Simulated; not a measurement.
# LaBi: what a guessed cell relaxes into, part 2 of 4

Aim: relax a trial structure of LaBi and see where it ends, then test the end with a random kick.

DFT PBE, scalar-relativistic, plane waves, PAW. The steps go on from the part before.

**4. Relaxation on the finer mesh**

The end of the coarse run is made exact in the group found at a tolerance of 0.06 Å and reduced to its primitive cell.

Contents of input.yaml:

```yaml
crystal:
  lattice:
    - [2.5154420155, -3.0655121534, 0.0]
    - [2.5154420155, 3.0655121534, 0.0]
    - [0.0, 0.0, 4.3759818626]
  atoms:
    - { symbol: La, position: [0.0, 0.0, 0.0] }
    - { symbol: Bi, position: [0.5, 0.5, 0.5] }
basis:
  ecutwfc: 420
kpoints:
  mp_grid: { grid: [14, 14, 12] }
hamiltonian:
  xc: pbe
scf:
  occupations: { method: gaussian, width: 0.1 }
output:
  forces: true
  stress: true
  eigenvalues: true
  write_density: true
  write_potential: true
  elf: true
  volumetric_format: npy
relax:
  adjacent_minimum: "off"
  f_tol: 0.01
  max_steps: 80
  cell: { stress_tol: 0.05 }
```

On the command line:

```sh
> dft run input.yaml --threads 1 --pin off --max-ram 2560MiB --backend cpu --events-out ev --progress --plain --runs-dir out
```

The log of the run:

```text
Warning: RAYON_NUM_THREADS=1 ignored (pool sized by the plan → 1); use --threads N
Engine: dft, aarch64-unknown-linux-gnu
Pseudopotentials: kind: paw
Pseudopotential: La, paw, valence charge 11, recommended cutoff 420 eV (normal), La.paw
Pseudopotential: Bi, paw, valence charge 15, recommended cutoff 420 eV (normal), Bi.paw
Functional definition: PBE
  parameter kappa = 0.804
  parameter beta = 0.06672455060314922
  exchange = pbe_x(kappa = kappa, mu = beta*pi^2/3)
  correlation = pbe_c(beta = beta)
Crystal: 2 atoms, lattice volume = 67.487 Å³
Basis set: ecut = 420 eV, 1305 PW (Γ), exchange–correlation on 54×54×60 points (8 copies of the dense FFT grid, shifted against one another)
Bands: 17, of which v1, the nominal top of the filled ones, is band 13 counted from 1 (12 counted from 0)
Symmetry: 8 space group operations
Space group: Cmmm (ITA 65), of the structure as read, at distance tolerance 4.1e-5 Å
k-points: 399 of 2352
Non-local potential: La, projectors of the file, l = 0: 3, l = 1: 2, l = 2: 2, l = 3: 3
Non-local potential: Bi, projectors of the file, l = 0: 2, l = 1: 2, l = 2: 2, l = 3: 2
PAW form: soft (Blöchl's): semilocal exchange-correlation on the pseudo side does not see the compensation charge
PAW one-centre angular grid: La, 590 points (default); XC on 64 Gauss nodes
PAW one-centre angular grid: Bi, 590 points (default); XC on 64 Gauss nodes
Initial density: superposition of atomic densities (neutral atoms: chi_scale 0, normalization atom), corrected by the library's trained network
Initial wavefunctions: pseudopotential atomic-orbital guess
Functional: x = pbe(κ = 0.804, μ = 0.2195149727645171), c = pbe(β = 0.06672455060314922)
SCF iter   1: F=—  HF=-18648.384976 eV  |F-HF|=—  |Δ(HF+E_count)|=         —  Δρ=2.36e-3  dr2=2.94e-3  ethr=1.77e-3  ⟨swp⟩=4.1  Hψ=28357  notcnv=0
preconditioner: auto → Kerker (q_TF=auto, 2.327 Å⁻¹)  [metal: Δε(μ)=0.018 eV  Ē_g=5.189 eV  σ=0.100 eV  W_gap=0.10  n_scr=16 (ndim 8)  ℏωp=12.8 eV  f_vac=0.000  D(μ)=0.85/eV (n_scr^D=2)]
SCF iter   2: F=—  HF=-18648.386574 eV  |F-HF|=—  |Δ(HF+E_count)|=   1.60e-3  Δρ=1.52e-3  dr2=1.36e-3  ethr=1.13e-5  ⟨swp⟩=2.3  Hψ=15022  notcnv=0
SCF iter   3: F=—  HF=-18648.387405 eV  |F-HF|=—  |Δ(HF+E_count)|=   8.31e-4  Δρ=3.39e-4  dr2=1.13e-4  ethr=5.22e-6  ⟨swp⟩=2.7  Hψ=11894  notcnv=0
SCF iter   4: F=—  HF=-18648.387380 eV  |F-HF|=—  |Δ(HF+E_count)|=   2.43e-5  Δρ=1.57e-4  dr2=1.93e-5  ethr=4.36e-7  ⟨swp⟩=2.2  Hψ=11069  notcnv=0
SCF iter   5: F=—  HF=-18648.387427 eV  |F-HF|=—  |Δ(HF+E_count)|=   4.63e-5  Δρ=3.27e-5  dr2=1.59e-6  ethr=7.44e-8  ⟨swp⟩=2.6  Hψ=11451  notcnv=0
SCF iter   6: F=—  HF=-18648.387427 eV  |F-HF|=—  |Δ(HF+E_count)|=   2.34e-8  Δρ=9.70e-6  dr2=1.70e-7  ethr=6.11e-9  ⟨swp⟩=2.8  Hψ=10958  notcnv=0
SCF iter   7: F=-18648.387427 eV  HF=-18648.387427 eV  |F-HF|=6.18e-11  |Δ(HF+E_count)|=   3.50e-8  Δρ=2.83e-6  dr2=5.79e-9  ethr=3.85e-10  ⟨swp⟩=10.6  Hψ=52390  notcnv=0
SCF 1 converged in 7 iterations: F = -18648.387427 eV  dr2 = 5.79e-9
  Residual-converged pass: ⟨swp⟩=1.0  Hψ=8385  notcnv=0  max |occ|·‖R‖ = 7.1e-9 eV (tolerance 1.0e-8 eV)  dr2=5.79e-9  dr2_onsite=2.37e-10  max |Δocc| = 1.6e-9
relax step   1: F+E_penalty+E_count = -18648.38742670 eV  Δ(F+E_penalty+E_count) = +0.000e0 eV  max|allowed force component| = 0.000e0 eV/Å  Δτ_max = 0.0000 Å  P = -0.192 GPa  Ω = 67.487 Å³  (7 SCF iters, dr2 threshold 1.00e-7 eV, accepted)
Crystal: 2 atoms, lattice volume = 67.072 Å³
Initial density: handed on by an earlier stage of this run
Initial wavefunctions: those handed on with the density
iter 1 solved again at ethr=4.50e-6 eV; its pass at ethr=3.10e-3 eV (dr2=1.17e-3 eV) is discarded
SCF iter   1: F=—  HF=-18648.390026 eV  |F-HF|=—  |Δ(HF+E_count)|=         —  Δρ=1.01e-3  dr2=1.19e-3  ethr=4.50e-6  ⟨swp⟩=2.4  Hψ=60127  notcnv=0
preconditioner: auto → Kerker (q_TF=auto, 2.330 Å⁻¹)  [metal: Δε(μ)=0.016 eV  Ē_g=5.213 eV  σ=0.100 eV  W_gap=0.09  n_scr=16 (ndim 8)  ℏωp=12.8 eV  f_vac=0.000  D(μ)=0.81/eV (n_scr^D=2)]
SCF iter   2: F=—  HF=-18648.389855 eV  |F-HF|=—  |Δ(HF+E_count)|=   1.71e-4  Δρ=6.23e-4  dr2=4.84e-4  ethr=4.50e-6  ⟨swp⟩=1.0  Hψ=6795  notcnv=0
SCF iter   3: F=—  HF=-18648.389740 eV  |F-HF|=—  |Δ(HF+E_count)|=   1.15e-4  Δρ=9.24e-5  dr2=8.78e-6  ethr=1.86e-6  ⟨swp⟩=2.1  Hψ=9219  notcnv=0
SCF iter   4: F=—  HF=-18648.389780 eV  |F-HF|=—  |Δ(HF+E_count)|=   4.00e-5  Δρ=2.52e-5  dr2=4.35e-7  ethr=3.38e-8  ⟨swp⟩=2.0  Hψ=10671  notcnv=0
SCF iter   5: F=-18648.389781 eV  HF=-18648.389781 eV  |F-HF|=1.67e-8  |Δ(HF+E_count)|=   1.37e-7  Δρ=7.01e-6  dr2=5.55e-8  ethr=7.69e-10  ⟨swp⟩=12.1  Hψ=62515  notcnv=0
SCF 2 converged in 5 iterations: F = -18648.389781 eV  dr2 = 5.55e-8
  Residual-converged pass: ⟨swp⟩=1.0  Hψ=8394  notcnv=0  max |occ|·‖R‖ = 7.0e-9 eV (tolerance 1.0e-8 eV)  dr2=5.55e-8  dr2_onsite=1.03e-8  max |Δocc| = 3.6e-9
relax step   2: F+E_penalty+E_count = -18648.38978051 eV  Δ(F+E_penalty+E_count) = -2.354e-3 eV  max|allowed force component| = 1.302e-29 eV/Å  Δτ_max = 0.0000 Å  P = +0.317 GPa  Ω = 67.072 Å³  energy of the carried Pulay correction = +4.019e-5 eV  (5 SCF iters, dr2 threshold 2.00e-7 eV, accepted)
Crystal: 2 atoms, lattice volume = 67.400 Å³
Basis set: ecut = 420 eV, 1325 PW (Γ), exchange–correlation on 54×54×60 points (8 copies of the dense FFT grid, shifted against one another)
iter 1 solved again at ethr=1.33e-6 eV; its pass at ethr=3.10e-3 eV (dr2=3.46e-4 eV) is discarded
SCF iter   1: F=—  HF=-18648.390370 eV  |F-HF|=—  |Δ(HF+E_count)|=         —  Δρ=4.47e-4  dr2=3.94e-4  ethr=1.33e-6  ⟨swp⟩=3.0  Hψ=55537  notcnv=0
preconditioner: auto → Kerker (q_TF=auto, 2.328 Å⁻¹)  [metal: Δε(μ)=0.007 eV  Ē_g=5.199 eV  σ=0.100 eV  W_gap=0.04  n_scr=16 (ndim 8)  ℏωp=12.8 eV  f_vac=0.000  D(μ)=0.81/eV (n_scr^D=2)]
SCF iter   2: F=—  HF=-18648.390296 eV  |F-HF|=—  |Δ(HF+E_count)|=   7.48e-5  Δρ=2.47e-4  dr2=1.14e-4  ethr=1.33e-6  ⟨swp⟩=2.0  Hψ=7854  notcnv=0
SCF iter   3: F=—  HF=-18648.390306 eV  |F-HF|=—  |Δ(HF+E_count)|=   1.04e-5  Δρ=4.11e-5  dr2=2.66e-6  ethr=4.39e-7  ⟨swp⟩=2.0  Hψ=8985  notcnv=0
SCF iter   4: F=—  HF=-18648.390306 eV  |F-HF|=—  |Δ(HF+E_count)|=   3.49e-7  Δρ=1.63e-5  dr2=3.02e-7  ethr=1.02e-8  ⟨swp⟩=2.1  Hψ=10137  notcnv=0
SCF iter   5: F=-18648.390306 eV  HF=-18648.390306 eV  |F-HF|=5.54e-9  |Δ(HF+E_count)|=   2.75e-8  Δρ=3.83e-6  dr2=1.78e-8  ethr=7.69e-10  ⟨swp⟩=11.0  Hψ=58231  notcnv=0
SCF 3 converged in 5 iterations: F = -18648.390306 eV  dr2 = 1.78e-8
  Residual-converged pass: ⟨swp⟩=1.0  Hψ=8387  notcnv=0  max |occ|·‖R‖ = 7.1e-9 eV (tolerance 1.0e-8 eV)  dr2=1.78e-8  dr2_onsite=2.59e-9  max |Δocc| = 7.5e-10
relax step   3: F+E_penalty+E_count = -18648.39030555 eV  Δ(F+E_penalty+E_count) = -5.250e-4 eV  max|allowed force component| = 2.465e-32 eV/Å  Δτ_max = 0.0000 Å  P = +0.071 GPa  Ω = 67.400 Å³  energy of the carried Pulay correction = +7.561e-6 eV  (5 SCF iters, dr2 threshold 2.00e-7 eV, accepted)
Crystal: 2 atoms, lattice volume = 67.504 Å³
Basis set: ecut = 420 eV, 1333 PW (Γ), exchange–correlation on 54×54×60 points (8 copies of the dense FFT grid, shifted against one another)
iter 1 solved again at ethr=2.55e-7 eV; its pass at ethr=3.10e-3 eV (dr2=6.62e-5 eV) is discarded
SCF iter   1: F=—  HF=-18648.390318 eV  |F-HF|=—  |Δ(HF+E_count)|=         —  Δρ=1.86e-4  dr2=6.46e-5  ethr=2.55e-7  ⟨swp⟩=2.7  Hψ=54654  notcnv=0
preconditioner: auto → Kerker (q_TF=auto, 2.327 Å⁻¹)  [metal: Δε(μ)=0.006 eV  Ē_g=5.188 eV  σ=0.100 eV  W_gap=0.03  n_scr=16 (ndim 8)  ℏωp=12.8 eV  f_vac=0.000  D(μ)=0.82/eV (n_scr^D=2)]
SCF iter   2: F=—  HF=-18648.390341 eV  |F-HF|=—  |Δ(HF+E_count)|=   2.36e-5  Δρ=1.05e-4  dr2=1.95e-5  ethr=2.49e-7  ⟨swp⟩=1.9  Hψ=8087  notcnv=0
SCF iter   3: F=—  HF=-18648.390340 eV  |F-HF|=—  |Δ(HF+E_count)|=   1.40e-6  Δρ=1.85e-5  dr2=5.33e-7  ethr=7.52e-8  ⟨swp⟩=2.0  Hψ=9052  notcnv=0
SCF iter   4: F=—  HF=-18648.390340 eV  |F-HF|=—  |Δ(HF+E_count)|=   8.74e-8  Δρ=7.43e-6  dr2=6.22e-8  ethr=2.05e-9  ⟨swp⟩=2.1  Hψ=11520  notcnv=0
SCF iter   5: F=-18648.390340 eV  HF=-18648.390340 eV  |F-HF|=1.18e-9  |Δ(HF+E_count)|=   6.53e-9  Δρ=1.79e-6  dr2=4.05e-9  ethr=1.53e-10  ⟨swp⟩=8.9  Hψ=47953  notcnv=0
SCF 4 converged in 5 iterations: F = -18648.390340 eV  dr2 = 4.05e-9
relax step   4: F+E_penalty+E_count = -18648.39033999 eV  Δ(F+E_penalty+E_count) = -3.444e-5 eV  max|allowed force component| = 9.940e-29 eV/Å  Δτ_max = 0.0000 Å  P = -0.001 GPa  Ω = 67.504 Å³  energy of the carried Pulay correction = -2.637e-6 eV  (5 SCF iters, dr2 threshold 3.98e-8 eV, accepted)
Initial wavefunctions: pseudopotential atomic-orbital guess (no wavefunctions were taken with the density)
iter 1 solved again at ethr=1.92e-7 eV; its pass at ethr=3.10e-3 eV (dr2=4.98e-5 eV) is discarded
SCF iter   1: F=—  HF=-18648.390286 eV  |F-HF|=—  |Δ(HF+E_count)|=         —  Δρ=6.39e-5  dr2=7.49e-8  ethr=1.92e-7  ⟨swp⟩=3.6  Hψ=52208  notcnv=0
preconditioner: auto → Kerker (q_TF=auto, 2.327 Å⁻¹)  [metal: Δε(μ)=0.004 eV  Ē_g=5.183 eV  σ=0.100 eV  W_gap=0.02  n_scr=16 (ndim 8)  ℏωp=12.8 eV  f_vac=0.000  D(μ)=0.82/eV (n_scr^D=2)]
SCF iter   2: F=—  HF=-18648.390336 eV  |F-HF|=—  |Δ(HF+E_count)|=   4.96e-5  Δρ=3.25e-5  dr2=2.18e-8  ethr=2.88e-10  ⟨swp⟩=2.9  Hψ=15419  notcnv=0
SCF iter   3: F=—  HF=-18648.390341 eV  |F-HF|=—  |Δ(HF+E_count)|=   5.48e-6  Δρ=9.43e-7  dr2=6.97e-10  ethr=8.38e-11  ⟨swp⟩=2.4  Hψ=10031  notcnv=0
SCF iter   4: F=—  HF=-18648.390341 eV  |F-HF|=—  |Δ(HF+E_count)|=  4.95e-10  Δρ=4.68e-7  dr2=2.20e-10  ethr=2.68e-12  ⟨swp⟩=2.5  Hψ=11182  notcnv=0
SCF iter   5: F=-18648.390341 eV  HF=-18648.390341 eV  |F-HF|=3.64e-12  |Δ(HF+E_count)|=  3.13e-10  Δρ=1.10e-7  dr2=1.39e-11  ethr=1.00e-12  ⟨swp⟩=5.2  Hψ=37770  notcnv=0
SCF 5 converged in 5 iterations: F = -18648.390341 eV  dr2 = 1.39e-11
relax step   5: F+E_penalty+E_count = -18648.39034121 eV  Δ(F+E_penalty+E_count) = -1.225e-6 eV  max|allowed force component| = 1.010e-28 eV/Å  Δτ_max = 0.0000 Å  P = -0.002 GPa  Ω = 67.504 Å³  stress off target by 9.58e-3 GPa  SCF on the basis re-selected at this cell (its energy is not comparable with the rows above)  (5 SCF iters)
basis re-selected at this cell: Δ(F+E_penalty+E_count) = -1.225e-6 eV, ΔP = -0.000 GPa vs the last step (what re-selecting the basis moved, of the pressure what is left beyond the Pulay correction that the steps carried, after the strain that the cell walked since its last selection, with what the two solves' SCF thresholds leave and, on support functions, any second-order correction that the steps lacked; it is no measure of the basis error at this ecutwfc). This SCF's stress stands 9.58e-3 GPa from its target on what of the cell is left free (relax.cell.stress_tol is 5.00e-2 GPa) and its largest allowed force component is 1.01e-28 eV/Å (relax.f_tol is 1.00e-2 eV/Å): within both
SCF converged after 5 iterations
Free energy (F): -18648.390341 eV
Harris-Foulkes:  -18648.390341 eV  (|F-HF|=3.64e-12)
Internal energy: -18648.386250 eV  (E = F + TS)
E sigma→0 (E₀):  -18648.388296 eV
Entropy (-TS):   -0.004091 eV (-2.045 meV/atom)
Fermi energy:    11.477963 eV
--- Per-component energies (eV) ---
  E_band       = -122.326370
  E_kinetic    = 495.209731
  E_local      = -1830.031119  (includes V_loc(G=0)·N_el)
  E_nonlocal   = 654.043372
  E_hartree    = 600.198382
  E_xc         = -289.950329
  E_vxc        = -291.206441  (∫ρ·V_xc dr)
  E_paw        = -16080.702572  (= ΣΔE_a)
  E_vpaw       = -350.738255  (= ΣTr[D̂ρ^β])
  E_aug_tail   = -0.000439  (compensation charges beyond the density's cutoff)
  E_ewald      = -2197.153278
  E_smearing   = -0.004091  (= −TS)
  E_closure    = 0.000000  (closes the sum)
  Σ components = -18648.390341   (vs F -18648.390341, Δ=0.00e0)
--- Forces (eV/Å), atoms counted from 1 ---
  atom   1  La     0.00000000     0.00000000     0.00000000
  atom   2  Bi     0.00000000     0.00000000     0.00000000
  max |Σ_I F_I| component: 2.02e-28 eV/Å
--- Stress (GPa, compression-positive) ---
        0.005145       0.000000       0.000000
        0.000000      -0.009577       0.000000
        0.000000       0.000000      -0.000098
  P = ⅓ Tr σ = -0.0015 GPa (-0.015 kbar)
--- Band table (eV; the first three rows and the last of 399) ---
  k-point 0: bands = ["-21.6591", "-10.7299", "-10.7112", "-10.6954", "-10.6740", "-10.6430", "-5.2868", "-5.2294", "-5.1228", "0.3386", "10.7668", "11.0872", "11.1165", "11.7550", "11.9139", "12.9384", "13.0142"]
  k-point 1: bands = ["-21.6582", "-10.7296", "-10.7112", "-10.6958", "-10.6754", "-10.6424", "-5.3121", "-5.2239", "-5.1214", "0.3940", "10.2304", "11.1071", "11.4446", "11.6077", "11.9290", "12.9297", "13.0128"]
  k-point 2: bands = ["-21.6556", "-10.7286", "-10.7110", "-10.6967", "-10.6793", "-10.6406", "-5.3796", "-5.2087", "-5.1176", "0.5477", "9.4243", "11.1634", "11.2530", "11.8433", "11.9685", "12.9044", "13.0057"]
  k-point 398: bands = ["-21.5839", "-10.7435", "-10.7214", "-10.7098", "-10.6527", "-10.6236", "-5.5485", "-5.4164", "-5.3855", "1.9435", "7.8131", "8.0768", "8.2763", "12.9247", "12.9733", "12.9852", "13.1643"]
--- Relaxed structure (4 steps of the walk, 4 accepted, 1 SCFs on fresh bases) ---
  F+E_penalty+E_count = -18648.39034121 eV   max|allowed force component| = 1.010e-28 eV/Å   (the final SCF, on the basis selected at the relaxed cell)
  cell:  # Å, volume = 67.5036 Å³
    - [2.536234410372124, -3.0867908050617907, 0.0]
    - [2.536234410372124, 3.0867908050617907, 0.0]
    - [0.0, 0.0, 4.311221963967181]
  atoms:
    - { symbol: La, position: [0.0, 0.0, 0.0] }
    - { symbol: Bi, position: [0.5000000000000001, 0.5000000000000001, 0.5] }
```

Wall time 2.6 min (1 thread of Arm Neoverse V2, shared host); peak memory 0.68 GiB.

Relaxation path:

| step | E - E(step 1) (eV/cell) | largest force component (eV/Å) | pressure (GPa) | volume (Å³) |
| --- | --- | --- | --- | --- |
| 1 | 0.0000 | 0.0000 | -0.19 | 67.49 |
| 2 | -0.0024 | 0.0000 | 0.32 | 67.07 |
| 3 | -0.0029 | 0.0000 | 0.07 | 67.40 |
| 4 | -0.0029 | 0.0000 | 0.00 | 67.50 |
| 5 | -0.0029 | 0.0000 | 0.00 | 67.50 |

Step 1 is the start. Step 5 repeats the geometry before it on a plane-wave basis chosen anew for that cell, so its energy need not be comparable with the rows above.

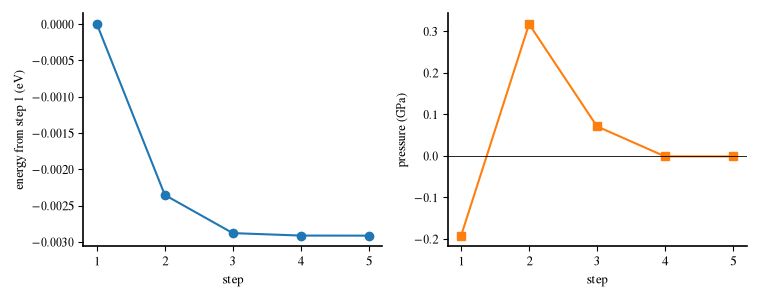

Energy and pressure along the relaxation.

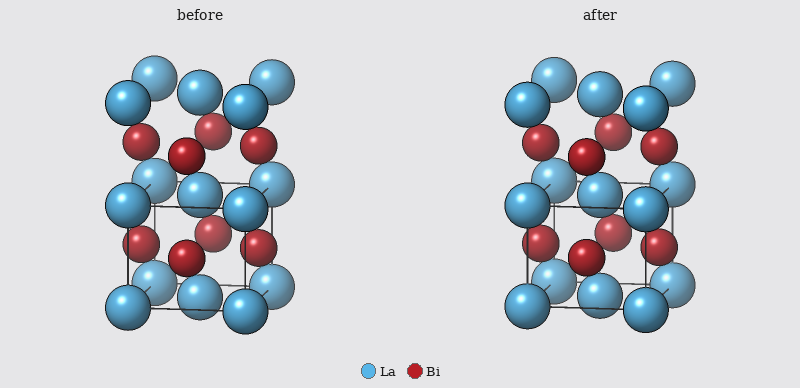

The structure before (left) and after (right) the relaxation, drawn at the same scale. The change is too small to see at this scale.

Lengths and angles in the start's conventional setting:

|  | before | after | change |
| --- | --- | --- | --- |
| a (Å) | 5.031 | 5.072 | +0.8 % |
| b (Å) | 6.131 | 6.174 | +0.7 % |
| c (Å) | 4.376 | 4.311 | -1.5 % |
| volume (Å³/atom) | 33.74 | 33.75 | 0.0 % |
| shortest distance (Å) | 3.334 | 3.329 | -0.2 % |
| space group (0.01 Å) | Cmmm | Cmmm | same |

Forces and stress were held to the start's 8 operations: a distortion of lower symmetry was not tested.

Axes a, b and c in the maps are those of this run's conventional cell (a, b, c = 5.072, 6.174, 4.311 Å).

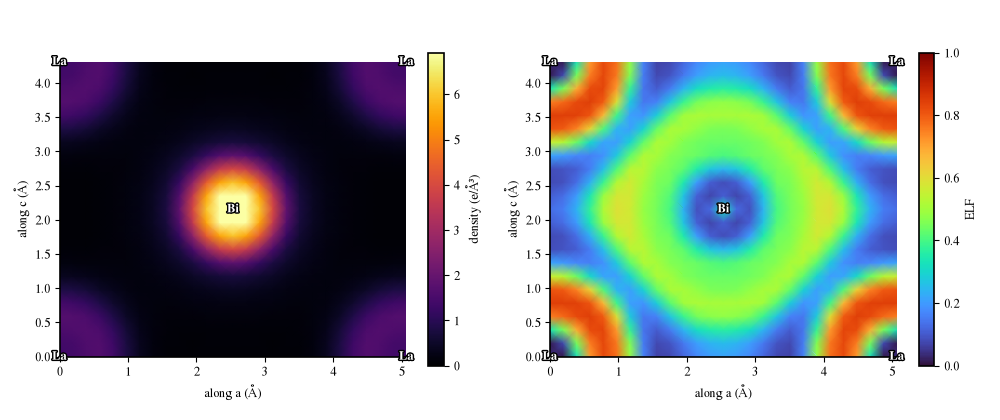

Density (left) and ELF (right) in a lattice plane of the grid's cell (edges 5.07 and 4.31 Å, at 0.000 of the third edge), which holds La and Bi. Only atoms in the plane are labelled; the density scale stops at 6.92 e/Å³. Both are smooth fields of the valence electrons: close to the nuclei they are not physical.

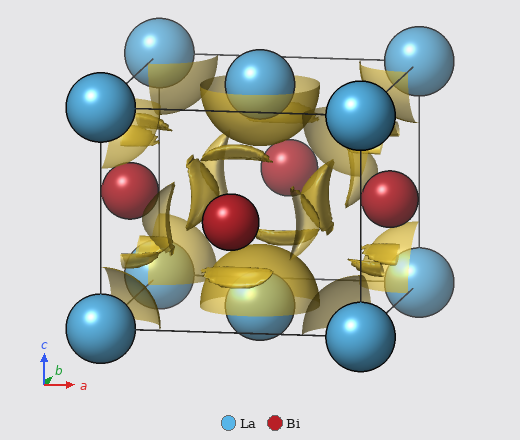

Surface of ELF = 0.53, drawn in one cell.

The highest ELF values outside the cores: 0.59 beside Bi, off the lines to its neighbours, 1.6 Å from Bi.

**5. Changed: ecutwfc 58.8 Ry, eigensolver.kind davidson, accuracy low**

Contents of input.yaml:

```yaml
crystal:
  lattice:
    - [2.5362344104, -3.0867908051, 0.0]
    - [2.5362344104, 3.0867908051, 0.0]
    - [0.0, 0.0, 4.311221964]
  atoms:
    - { symbol: La, position: [0.0, 0.0, 0.0] }
    - { symbol: Bi, position: [0.5, 0.5, 0.5] }
basis:
  ecutwfc: "58.8 Ry"
kpoints:
  mp_grid: { grid: [14, 14, 12] }
hamiltonian:
  xc: pbe
scf:
  occupations: { method: gaussian, width: 0.1 }
  eigensolver: { kind: davidson }
output:
  forces: true
  eigenvalues: true
  stress: true
accuracy: low
```

On the command line:

```sh
> dft run input.yaml --threads 1 --pin off --max-ram 2560MiB --backend cpu --events-out ev --progress --plain --runs-dir out
```

The log of the run (excerpt; [...] marks lines left out):

```text
Warning: RAYON_NUM_THREADS=1 ignored (pool sized by the plan → 1); use --threads N
[...]
[... 4 set-up lines as earlier in the session ...]
[...]
Crystal: 2 atoms, lattice volume = 67.504 Å³
[...]
  atom   2  Bi     0.00000000     0.00000000     0.00000000
[...]
--- Stress (GPa, compression-positive) ---
        0.003903       0.000000       0.000000
        0.000000      -0.010223       0.000000
        0.000000       0.000000      -0.000225
  P = ⅓ Tr σ = -0.0022 GPa (-0.022 kbar)
--- Band table (eV; the first three rows and the last of 399) ---
  k-point 0: bands = ["-21.6590", "-10.7316", "-10.7128", "-10.6971", "-10.6755", "-10.6446", "-5.2868", "-5.2294", "-5.1227", "0.3388", "10.7667", "11.0871", "11.1164", "11.7548", "11.9137", "12.9377", "13.0136"]
[...]
```

Run time: 97 s. Hardware: 1 thread of Arm Neoverse V2, shared host; peak memory 0.88 GiB.

```tsv
run	ending	energy change	pressure (GPa)	gap (eV)	force (eV/Å)	cycles	time
step 4	converged	0	0.0	0.00	0.00	-	2.6 min
variant	converged	-1.0 meV/atom	0.0	0.00	0.00	8	97 s
```

Changing the cutoff, solver and accuracy level moves the energy by -1.0 meV/atom.

**6. Kick test: the unmoved cell on a coarse mesh**

Contents of input.yaml:

```yaml
crystal:
  lattice:
    - [2.5362344104, 3.0867908051, 0.0]
    - [0.0, 0.0, 4.311221964]
    - [5.0724688207, -6.1735816101, 0.0]
  atoms:
    - { symbol: La, position: [0.0, 0.0, 0.0] }
    - { symbol: La, position: [1.0, 0.0, 0.5] }
    - { symbol: Bi, position: [0.5, 0.5, 0.25] }
    - { symbol: Bi, position: [0.5, 0.5, 0.75] }
basis:
  ecutwfc: 420
kpoints:
  mp_grid: { grid: [6, 6, 4] }
hamiltonian:
  xc: pbe
scf:
  occupations: { method: gaussian, width: 0.2 }
  lower_state_search: "off"
output:
  forces: true
  stress: true
  eigenvalues: true
```

On the command line:

```sh
> dft run input.yaml --threads 1 --pin off --max-ram 2560MiB --backend cpu --events-out ev --progress --plain --runs-dir out
```

The log of the run (excerpt; [...] marks lines left out):

```text
[...]
SCF converged after 7 iterations
Free energy (F): -37296.809897 eV
[...]
E sigma→0 (E₀):  -37296.795462 eV
Entropy (-TS):   -0.028870 eV (-7.217 meV/atom)
Fermi energy:    11.463433 eV
[...]
--- Forces (eV/Å), atoms counted from 1 ---
  atom   1  La    -0.00000000     0.00000000    -0.00000000
  atom   2  La     0.00000000     0.00000000    -0.00000000
  atom   3  Bi     0.00000000     0.00000000     0.00000000
  atom   4  Bi     0.00000000     0.00000000     0.00000000
[...]
--- Stress (GPa, compression-positive) ---
       -0.023782      -0.238956       0.000000
       -0.238956      -0.131329       0.000000
        0.000000       0.000000       0.209846
  P = ⅓ Tr σ = 0.0182 GPa (0.182 kbar)
--- Band table (eV; the first three rows and the last of 56) ---
[...]
```

Run time: 14 s. Hardware: 1 thread of Arm Neoverse V2, shared host; peak memory 0.49 GiB.

The cell holds 4 atoms, 2 times the relaxed one.

[end of part 2 of 4]
